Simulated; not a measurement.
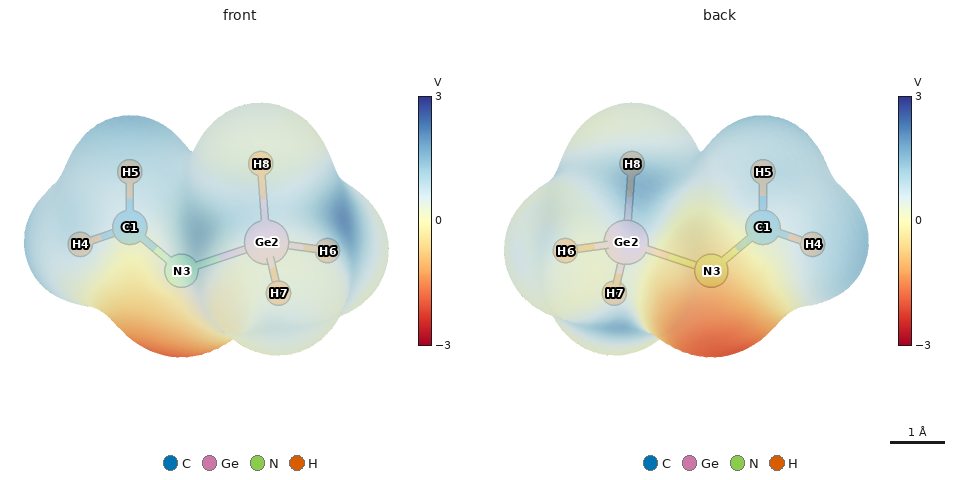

Figure. CH$_{5}$GeN (SMILES C=[N][GeH3]). The electrostatic potential painted on the density surface at 0.004 e/bohr³, seen from the front and from behind; the colour scale runs from red (negative) to blue (positive).

Geometry: B3LYP-D4/def2-TZVP.

These are results of isolated molecule in a Gaussian basis; Kohn-Sham density functional theory, functional PBE0, not measurements.

```json
{"atom": "C", "x (Å)": "-0.7294", "y (Å)": "-0.9250", "z (Å)": "2.4769"}
{"atom": "Ge", "x (Å)": "0.1892", "y (Å)": "-1.5287", "z (Å)": "-0.0256"}
{"atom": "N", "x (Å)": "-1.0575", "y (Å)": "-0.9791", "z (Å)": "1.2619"}
{"atom": "H", "x (Å)": "-1.4635", "y (Å)": "-0.6031", "z (Å)": "3.2237"}
{"atom": "H", "x (Å)": "0.2643", "y (Å)": "-1.1806", "z (Å)": "2.8769"}
{"atom": "H", "x (Å)": "0.3432", "y (Å)": "-0.3775", "z (Å)": "-1.0303"}
{"atom": "H", "x (Å)": "-0.3918", "y (Å)": "-2.7684", "z (Å)": "-0.7211"}
{"atom": "H", "x (Å)": "1.5453", "y (Å)": "-1.8593", "z (Å)": "0.6429"}
```

**Describe the electrostatic potential map.**

The most negative region (about −1.9 V) lies over N3, the most positive (about +2.0 V) over Ge2. N3 is a likely acceptor of a hydrogen bond.

Run time: the run behind this (8 atoms in its input) took 8.1 s (wall time) on 2 threads of Intel Xeon at 2.5 GHz (Skylake/Cascade Lake). The command was `dft run input.yaml --threads 2 --pin off --max-ram 4350MiB --events-out events.jsonl --progress --plain --runs-dir runs`. The host was shared with other jobs. The program was a development build.
